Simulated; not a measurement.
# CH4ClSi with multiplicity 2: molecular dynamics, part 2 of 2

Aim: follow the molecule's vibrations and see whether its bonds hold. The start is relaxed first. Runs: 100 steps of 1 fs under a Nosé-Hoover thermostat at 200 K; 100 steps of 0.5 fs under a Nosé-Hoover thermostat at 400 K; 100 steps of 0.5 fs at constant energy, with velocities drawn for 1500 K. SMILES of the start: [CH2][SiH2]Cl.

UKS BLYP-D4/def2-SVPD. Earlier steps stand in the parts before.

## Step 9: The trajectory

One step in 4; energies are changes from step 0:

```
time (fs)  T (K)  potential energy change (meV/atom)  conserved energy change (meV/atom)
      0.0    400                                 0.0                                0.00
      2.0    293                                 9.9                                0.09
      4.0    171                                21.3                                0.16
      6.0    177                                20.7                                0.08
      8.0    174                                21.1                                0.09
     10.0    149                                23.5                                0.08
     12.0    122                                26.2                                0.15
     14.0    224                                16.8                                0.11
     16.0    366                                 4.0                                0.01
     18.0    331                                 7.8                                0.10
     20.0    289                                12.0                                0.14
     22.0    324                                 9.1                                0.05
     24.0    266                                14.9                                0.09
     26.0    165                                24.6                                0.11
     28.0     86                                32.2                                0.14
     30.0    125                                28.7                                0.13
     32.0    235                                18.9                                0.03
     34.0    224                                20.5                                0.14
     36.0    282                                15.8                                0.14
     38.0    413                                 4.6                                0.04
     40.0    400                                 7.0                                0.09
     42.0    321                                15.3                                0.11
     44.0    260                                21.8                                0.15
     46.0    260                                22.5                                0.11
     48.0    240                                25.1                                0.08
     50.0    147                                34.5                                0.17
```

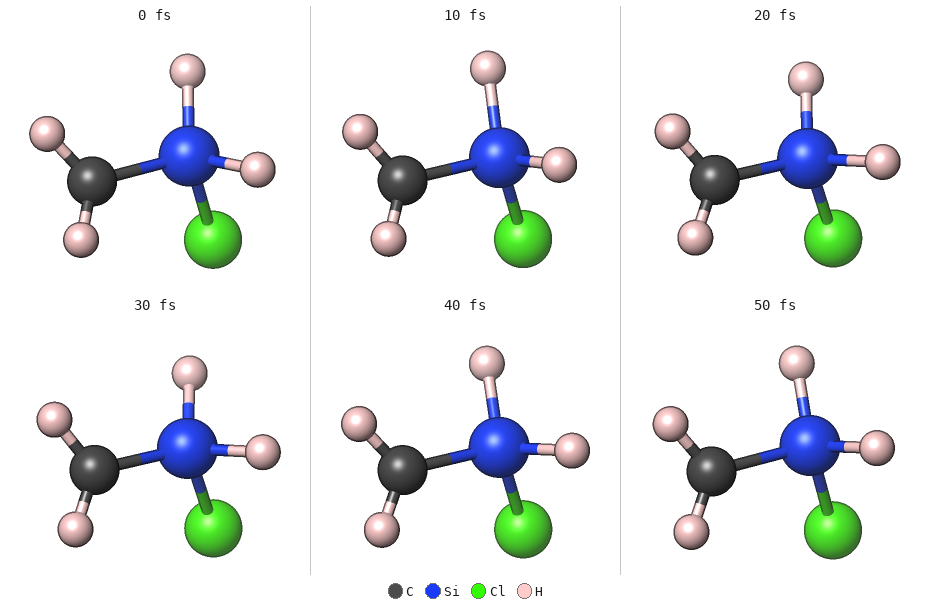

The system at six times, viewed from a chosen angle. Sticks join atoms within a bonding distance in each frame.

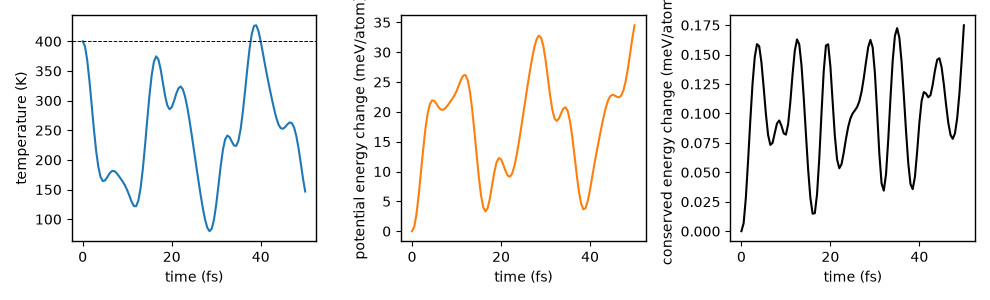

Time series of the run, each on its own scale. The dashed line is the set temperature.

## Step 10: Snapshots as a file

Positions (Å) and forces (eV/Å):

```xyz
7
time_fs=6.0 T=177 dE=0.1452
C    -0.995    0.134   -0.662    0.794   -0.113    0.769
Si    0.673    0.024    0.253   -1.604    1.556   -0.129
Cl    0.632   -1.413    1.797    0.163   -0.012   -0.114
H    -1.012    0.180   -1.754   -0.099   -0.054   -0.268
H    -1.940    0.317   -0.138   -0.139   -0.051   -0.024
H     0.823    1.443    0.901    0.201   -0.992   -0.196
H     1.642   -0.178   -0.826    0.685   -0.333   -0.038
7
time_fs=12.5 T=131 dE=0.1773
C    -0.972    0.143   -0.657   -0.720   -0.060    0.368
Si    0.658    0.019    0.266   -0.438   -0.480   -2.216
Cl    0.636   -1.407    1.791    0.110   -0.185    0.154
H    -1.005    0.204   -1.764    0.049   -0.074    0.249
H    -1.977    0.269   -0.159    0.773   -0.138   -0.331
H     0.839    1.333    0.795    0.470    1.086    0.875
H     1.678   -0.218   -0.876   -0.244   -0.149    0.901
7
time_fs=19.0 T=292 dE=0.0810
C    -0.954    0.147   -0.644    0.598   -0.140   -0.628
Si    0.635    0.016    0.255    0.135    1.634    0.671
Cl    0.641   -1.403    1.786   -0.118   -0.306    0.338
H    -0.980    0.204   -1.739    0.113   -0.002   -0.153
H    -1.921    0.195   -0.201   -1.095    0.049    0.680
H     0.995    1.406    0.917   -0.264   -0.986   -0.365
H     1.698   -0.334   -0.664    0.632   -0.248   -0.543
7
time_fs=25.0 T=216 dE=0.1380
C    -0.943    0.149   -0.640   -1.573   -0.043   -0.136
Si    0.618    0.028    0.248    2.119   -0.477    0.230
Cl    0.644   -1.402    1.784   -0.378   -0.392    0.459
H    -0.929    0.200   -1.741   -0.186    0.025    0.050
H    -1.964    0.127   -0.146    0.959    0.050   -0.491
H     1.080    1.248    0.962   -0.160    0.365   -0.056
H     1.830   -0.495   -0.557   -0.781    0.472   -0.056
7
time_fs=31.0 T=189 dE=0.1602
C    -0.957    0.149   -0.646    0.699    0.023   -0.551
Si    0.623    0.037    0.243    1.149   -0.627    0.594
Cl    0.644   -1.405    1.788   -0.451   -0.357    0.416
H    -0.933    0.205   -1.741   -0.256    0.039   -0.112
H    -1.902    0.068   -0.149   -0.963   -0.002    0.319
H     1.121    1.201    0.997   -0.128    0.659   -0.035
H     1.772   -0.529   -0.509   -0.050    0.266   -0.631
7
time_fs=37.5 T=388 dE=0.0465
C    -0.973    0.148   -0.662   -0.331   -0.156    0.312
Si    0.644    0.040    0.247    0.494    0.606    0.395
Cl    0.639   -1.412    1.796   -0.233   -0.035    0.044
H    -1.026    0.224   -1.763    0.064    0.031    0.152
H    -1.952    0.025   -0.150    0.319    0.118   -0.176
H     1.105    1.343    0.995   -0.394   -0.774   -0.644
H     1.691   -0.468   -0.687    0.080    0.209   -0.083
7
time_fs=44.0 T=260 dE=0.1528
C    -0.991    0.142   -0.670   -0.321   -0.283    0.888
Si    0.672    0.047    0.254   -0.778   -1.374   -2.124
Cl    0.631   -1.420    1.804    0.042    0.294   -0.299
H    -1.100    0.259   -1.758    0.298    0.022   -0.059
H    -1.982    0.011   -0.168    0.528    0.098   -0.101
H     0.974    1.321    0.814    0.454    1.124    0.757
H     1.646   -0.331   -0.898   -0.224    0.118    0.938
7
time_fs=50.0 T=147 dE=0.2415
C    -1.007    0.130   -0.659    1.287   -0.123    0.189
Si    0.689    0.045    0.241   -2.158    1.383    0.361
Cl    0.624   -1.425    1.810    0.206    0.484   -0.533
H    -1.072    0.299   -1.750    0.134   -0.030    0.160
H    -1.955    0.018   -0.161   -0.697   -0.061    0.404
H     0.948    1.487    0.803    0.008   -1.091    0.000
H     1.582   -0.172   -0.855    1.218   -0.562   -0.581
```

Reading of run 2. Against a set 400 K the second half averages 246 K with a spread of 93 K; 20 meV/atom has gone into potential energy, and a thermostat that acts over some 50 fs has not made it up in 50 fs. The conserved energy strays from its start by at most 0.17 meV/atom, 0.8 % of the mean kinetic energy, so a step of 0.5 fs is short enough over this time. No bond forms or breaks.

## Step 11: Run 3

100 steps of 0.5 fs at constant energy, with velocities drawn for 1500 K, starting from the last frame of an earlier run, with new velocities.

input.yaml reads:

```yaml
crystal:
  periodic: [false, false, false]
  atoms:
    - { symbol: C, position_ang: [-1.006652, 0.130253, -0.658846] }
    - { symbol: Si, position_ang: [0.689342, 0.044821, 0.2408] }
    - { symbol: Cl, position_ang: [0.624146, -1.424603, 1.809934] }
    - { symbol: H, position_ang: [-1.072129, 0.29889, -1.750124] }
    - { symbol: H, position_ang: [-1.95531, 0.017452, -0.160913] }
    - { symbol: H, position_ang: [0.94824, 1.487245, 0.80331] }
    - { symbol: H, position_ang: [1.581608, -0.171855, -0.855421] }
magnetization:
  spin_polarized: true
  initial_magnetization: 1
basis:
  gaussian: { orbitals: def2-SVPD }
hamiltonian:
  xc: blyp
  dispersion: d4
md:
  timestep: 0.5
  n_steps: 100
  ensemble: nve
  temperature: 1500.0
  initial_velocities: maxwell_boltzmann
  seed: 521250
```

Run with:

```
$ dft run input.yaml --threads 2 --pin off --max-ram 3072MiB --backend cpu --events-out ev --progress --plain --runs-dir out
```

The log of the run (excerpt; [...] marks lines left out):

```text
Warning: RAYON_NUM_THREADS=2 ignored (pool sized by the plan → 2); use --threads N
[...]
Functional definition: BLYP
[...]
929 factors; their error is unknown
[...]
mean field -21493.90658147 eV, -789.8864977758 hartree, gradient 2.7e-5 eV, S^2 0.753079; 0 other end points of the search recorded, 0 dependent functions left out
[...]
reference -21493.90691834 eV, -789.8865101558 hartree; 21, 20 occupied and 82, 83 virtual orbitals, 929 factors
md step     0: t =     0.00 fs  T =  1500.0 K  F+E_penalty+E_count = -21494.19167579 eV  E_kin = 0.969450 eV  conserved = -21493.22222580 eV  (30 SCF iters)
[...]
md step    12: t =     6.00 fs  T =  1214.5 K  F+E_penalty+E_count = -21494.00643008 eV  E_kin = 0.784949 eV  conserved = -21493.22148146 eV  (34 SCF iters, 3 dispersion substeps)
[...]
md step    24: t =    12.00 fs  T =   842.9 K  F+E_penalty+E_count = -21493.76640027 eV  E_kin = 0.544788 eV  conserved = -21493.22161257 eV  (32 SCF iters, 3 dispersion substeps)
[...]
md step    36: t =    18.00 fs  T =  1166.9 K  F+E_penalty+E_count = -21493.97632439 eV  E_kin = 0.754175 eV  conserved = -21493.22214894 eV  (33 SCF iters, 3 dispersion substeps)
[...]
md step    48: t =    24.00 fs  T =  1456.9 K  F+E_penalty+E_count = -21494.16272625 eV  E_kin = 0.941565 eV  conserved = -21493.22116144 eV  (32 SCF iters, 3 dispersion substeps)
md step    49: t =    24.50 fs  T =  1390.7 K  F+E_penalty+E_count = -21494.11933661 eV  E_kin = 0.898781 eV  conserved = -21493.22055576 eV  (32 SCF iters, 3 dispersion substeps)
md step    50: t =    25.00 fs  T =  1316.3 K  F+E_penalty+E_count = -21494.07074706 eV  E_kin = 0.850712 eV  conserved = -21493.22003503 eV  (31 SCF iters, 3 dispersion substeps)
```

## Step 12: The output, continued: dynamics from the last frame of an earlier run

Output, continued (excerpt; [...] marks lines left out):

```text
md step    51: t =    25.50 fs  T =  1246.6 K  F+E_penalty+E_count = -21494.02533829 eV  E_kin = 0.805652 eV  conserved = -21493.21968657 eV  (32 SCF iters, 3 dispersion substeps)
[...]
md step    63: t =    31.50 fs  T =   357.6 K  F+E_penalty+E_count = -21493.44909615 eV  E_kin = 0.231108 eV  conserved = -21493.21798842 eV  (33 SCF iters, 3 dispersion substeps)
[...]
md step    75: t =    37.50 fs  T =   745.1 K  F+E_penalty+E_count = -21493.70103178 eV  E_kin = 0.481564 eV  conserved = -21493.21946812 eV  (33 SCF iters, 3 dispersion substeps)
[...]
md step    87: t =    43.50 fs  T =  1408.3 K  F+E_penalty+E_count = -21494.13212276 eV  E_kin = 0.910205 eV  conserved = -21493.22191767 eV  (31 SCF iters, 3 dispersion substeps)
[...]
md step    99: t =    49.50 fs  T =   717.9 K  F+E_penalty+E_count = -21493.68368288 eV  E_kin = 0.463974 eV  conserved = -21493.21970882 eV  (33 SCF iters, 3 dispersion substeps)
[...]
md step   100: t =    50.00 fs  T =   723.5 K  F+E_penalty+E_count = -21493.68777449 eV  E_kin = 0.467586 eV  conserved = -21493.22018817 eV  (32 SCF iters, 3 dispersion substeps)
Total energy: -21493.68811922 eV, -789.8784694364 hartree
Atom 0 at    -1.020143    -0.071890    -0.434232 Å, force    -0.378166     1.253117    -1.489611 eV/Å
Atom 1 at     0.780923     0.076940     0.203626 Å, force    -1.028404    -0.232118     1.815979 eV/Å
Atom 2 at     0.540779    -1.365702     1.730007 Å, force     0.357650    -0.484614     0.667648 eV/Å
Atom 3 at    -1.216652     0.807535    -1.159976 Å, force    -0.351698    -1.135908     0.752827 eV/Å
Atom 4 at    -1.943067    -0.784768    -0.250255 Å, force     2.084897     1.116967    -0.110117 eV/Å
Atom 5 at     1.122168     1.374049     1.013865 Å, force    -0.510645    -0.501313    -0.855256 eV/Å
Atom 6 at     2.080991    -0.322788    -0.396519 Å, force    -0.173633    -0.016131    -0.781470 eV/Å
Dipole moment:    -0.094724     0.297757    -0.449338 e Å
```

Run time: 7.3 min. Hardware: 2 threads of Arm Neoverse N1, shared host; peak memory 0.16 GiB.

## Step 13: The trajectory

One step in 8; energies are changes from step 0:

```csv
time (fs),T (K),potential energy change (meV/atom),total energy change (meV/atom)
0.0,1500,0.0,0.00
4.0,1212,27.0,0.39
8.0,873,58.2,0.32
12.0,843,60.8,0.09
16.0,675,76.7,0.46
20.0,1192,28.9,0.43
24.0,1457,4.1,0.15
28.0,1085,38.5,0.15
32.0,352,106.5,0.51
36.0,707,73.5,0.26
40.0,1080,39.0,0.17
44.0,1405,8.9,0.06
48.0,807,64.4,0.40
50.0,723,72.0,0.29
```

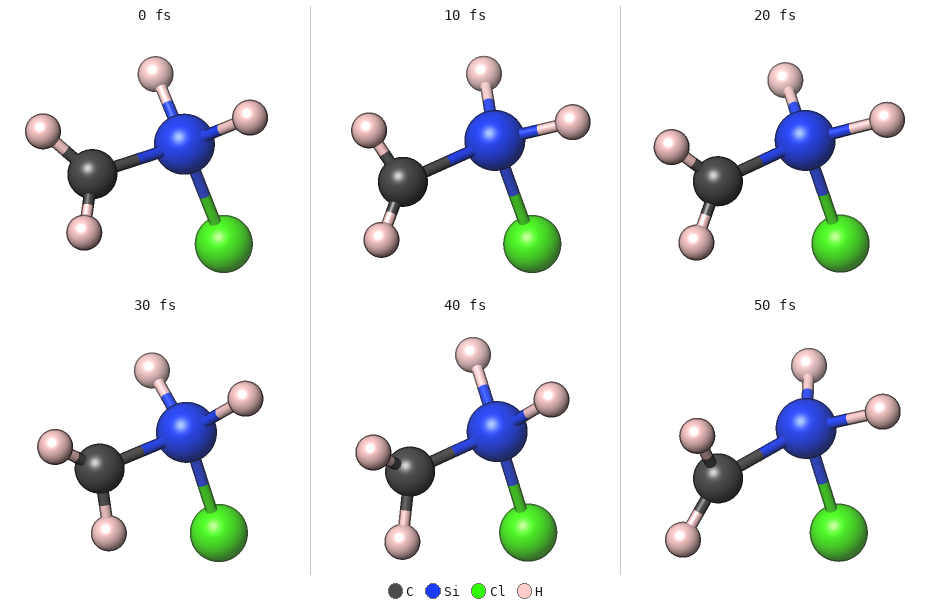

The system at six times, viewed from a chosen angle. Sticks join atoms within a bonding distance in each frame.

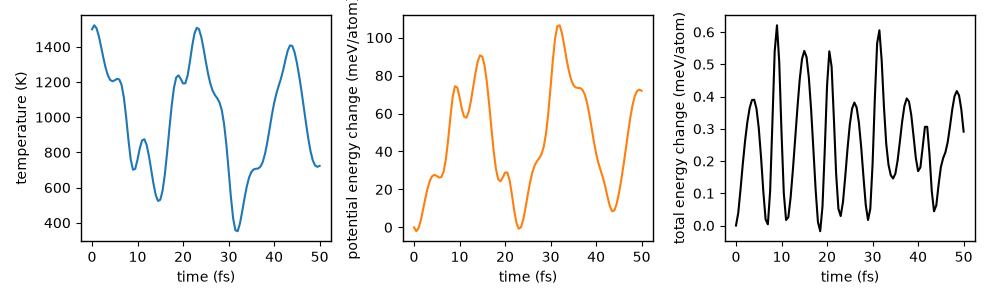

Time series of the run, each on its own scale.

## Step 14: Snapshots as a file

Positions (Å) and forces (eV/Å):

```xyz
7
time_fs=6.0 T=1215 dE=0.1852
C    -1.064    0.087   -0.605    1.782    0.203   -0.246
Si    0.712    0.074    0.220   -0.258   -0.745    0.043
Cl    0.607   -1.420    1.800    0.156    0.356   -0.479
H    -0.854    0.323   -1.695   -1.072   -0.242    0.707
H    -2.080   -0.172   -0.178    1.056    0.298   -0.495
H     1.169    1.318    0.963   -0.297   -0.146   -0.292
H     1.924   -0.309   -0.780   -1.366    0.276    0.763
7
time_fs=12.5 T=781 dE=0.4660
C    -1.061    0.045   -0.538    3.035    1.297   -2.426
Si    0.729    0.096    0.201   -1.762   -1.484    2.012
Cl    0.590   -1.411    1.784    0.023    0.072   -0.256
H    -0.906    0.341   -1.659   -0.848   -0.442    1.409
H    -2.038   -0.329   -0.268   -0.314   -0.196    0.570
H     1.320    1.125    1.070   -0.363    0.974   -0.115
H     1.893   -0.391   -0.513    0.229   -0.221   -1.194
7
time_fs=19.0 T=1238 dE=0.1697
C    -0.988    0.028   -0.510   -0.044   -0.127    0.300
Si    0.725    0.097    0.207    0.490   -1.019    1.584
Cl    0.573   -1.401    1.765    0.035    0.054   -0.036
H    -1.171    0.305   -1.520    0.110    0.702   -1.543
H    -1.920   -0.477   -0.184    0.559    0.039    0.791
H     1.313    1.240    1.082   -0.617   -0.184   -0.901
H     1.858   -0.518   -0.612   -0.533    0.536   -0.195
7
time_fs=25.0 T=1316 dE=0.1209
C    -0.919    0.019   -0.506   -2.810    0.060   -1.478
Si    0.723    0.085    0.233    1.196   -1.351   -1.086
Cl    0.558   -1.391    1.748    0.252    0.061    0.233
H    -1.409    0.394   -1.524    1.213   -0.611    1.972
H    -1.624   -0.604    0.134    0.341    0.626   -0.771
H     1.122    1.353    0.837    0.304    0.535    0.234
H     1.744   -0.507   -0.828   -0.495    0.680    0.896
7
time_fs=31.0 T=426 dE=0.6980
C    -0.902    0.006   -0.514    1.310   -1.415    3.108
Si    0.733    0.063    0.251   -0.410    2.088   -0.391
Cl    0.546   -1.381    1.732    0.504   -0.163    0.615
H    -1.406    0.427   -1.287   -1.742    1.350   -2.587
H    -1.341   -0.601    0.273   -1.702   -0.344   -0.361
H     0.993    1.546    0.624    0.270   -0.879    0.400
H     1.546   -0.317   -0.842    1.770   -0.637   -0.785
7
time_fs=37.5 T=745 dE=0.4906
C    -0.894   -0.025   -0.487   -3.710   -0.139   -0.061
Si    0.745    0.060    0.257    1.093    0.665   -2.607
Cl    0.538   -1.371    1.723    0.616   -0.369    0.860
H    -1.548    0.582   -1.262    1.544   -1.027    1.270
H    -1.556   -0.662    0.244    0.568    0.927   -1.494
H     0.967    1.504    0.562    0.346   -0.004    0.738
H     1.782   -0.256   -0.920   -0.458   -0.053    1.294
7
time_fs=44.0 T=1405 dE=0.0621
C    -0.960   -0.064   -0.451    1.278    1.623   -1.050
Si    0.768    0.068    0.230   -0.751    0.141   -0.073
Cl    0.537   -1.366    1.722    0.518   -0.441    0.791
H    -1.400    0.655   -1.134    0.204    0.631   -0.698
H    -1.768   -0.613   -0.080   -1.121   -1.650    1.166
H     1.065    1.437    0.774   -0.121   -0.056    0.133
H     1.940   -0.249   -0.623   -0.006   -0.248   -0.269
7
time_fs=50.0 T=723 dE=0.5039
C    -1.020   -0.072   -0.434   -0.378    1.253   -1.490
Si    0.781    0.077    0.204   -1.028   -0.232    1.816
Cl    0.541   -1.366    1.730    0.358   -0.485    0.668
H    -1.217    0.807   -1.160   -0.352   -1.136    0.753
H    -1.943   -0.785   -0.250    2.085    1.117   -0.110
H     1.122    1.374    1.014   -0.511   -0.501   -0.855
H     2.081   -0.323   -0.397   -0.174   -0.016   -0.781
```

Reading of run 3. The temperature starts at 1500 K and averages 923 K in the second half, where it ranges from 352 to 1408 K. The total energy strays from its start by at most 0.62 meV/atom, 0.7 % of the mean kinetic energy, so a step of 0.5 fs is short enough over this time. The bonds all hold.

## Step 15: Outcome

What follows sums up all 2 parts.

| quantity | value |
| --- | --- |
| relaxation of the start | 4 moves, 0.334 eV lower |
| run 1: length | 100 steps of 1 fs |
| run 1: temperature, first and last step | 200 and 171 K |
| run 1: temperature, second half | mean 110 K, from 56 to 171 K |
| run 1: potential energy, second half | +11 meV/atom from this run's first step |
| run 1: largest change of the conserved energy | 0.39 meV/atom |
| run 1: bonds formed or broken | 0 |
| run 2: length | 100 steps of 0.5 fs |
| run 2: temperature, first and last step | 400 and 147 K |
| run 2: temperature, second half | mean 246 K, from 80 to 427 K |
| run 2: potential energy, second half | +20 meV/atom from this run's first step |
| run 2: largest change of the conserved energy | 0.17 meV/atom |
| run 2: bonds formed or broken | 0 |
| run 3: length | 100 steps of 0.5 fs |
| run 3: temperature, first and last step | 1500 and 723 K |
| run 3: temperature, second half | mean 923 K, from 352 to 1408 K |
| run 3: potential energy, second half | +54 meV/atom from this run's first step |
| run 3: largest change of the total energy | 0.62 meV/atom |
| run 3: bonds formed or broken | 0 |

**Reading.** Mean temperatures of the second halves: 110 K, 246 K, 923 K. No bond formed or broke in any run. A run of 50 fs with 7 atoms shows the motion but fixes no equilibrium value. The nuclei move classically, without zero-point motion, which matters most for hydrogen.
